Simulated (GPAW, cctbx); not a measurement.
# Convergence of structure factors with the k-point mesh: TlBr

TlBr in the cubic space group Fm3̄m, a = 6.762 Å. Three structure factors of the conventional cell, by PBE in GPAW, with meshes from 2 × 2 × 2 to 5 × 5 × 5 at a cutoff of 450 eV. The geometry is the one relaxed with PBE.

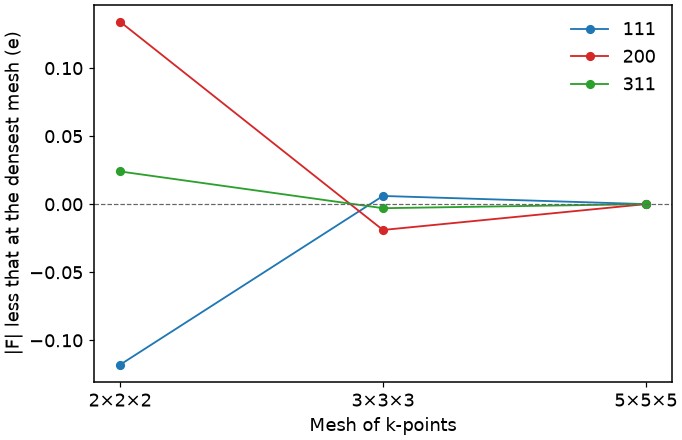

At 2 × 2 × 2 the worst of the three is off by 0.134 e from the last run. From 3 × 3 × 3 on, all three stay within 0.02 e of it. Bonding changes these structure factors by 0.80, 0.59 and 0.33 e.

Unless a measurement is named, the values are calculated.

Wall times of the underlying runs (TlBr), on shared hosts:

| program | run | level | atoms | k-mesh | cutoff | hardware | runs | wall time |
| --- | --- | --- | --- | --- | --- | --- | --- | --- |
| GPAW | SCF and density | PBE | 2 | 5×5×5 | 450 eV | 4 MPI ranks of Arm Neoverse V1 | 1 | 5.7 s |
| cctbx | structure factors | – | – | – | – | 1 thread of Arm Neoverse V1 | 2 | 0.34 s each |
| GPAW | SCF and density | PBE | 2 | 3×3×3 | 450 eV | 4 MPI ranks of Arm Neoverse V1 | 1 | 4.9 s |
| GPAW | SCF and density | PBE | 2 | 2×2×2 | 450 eV | 4 MPI ranks of Arm Neoverse V1 | 1 | 4.8 s |

Each time is that of one step. Some steps read the files of earlier runs, which need not all be listed here.
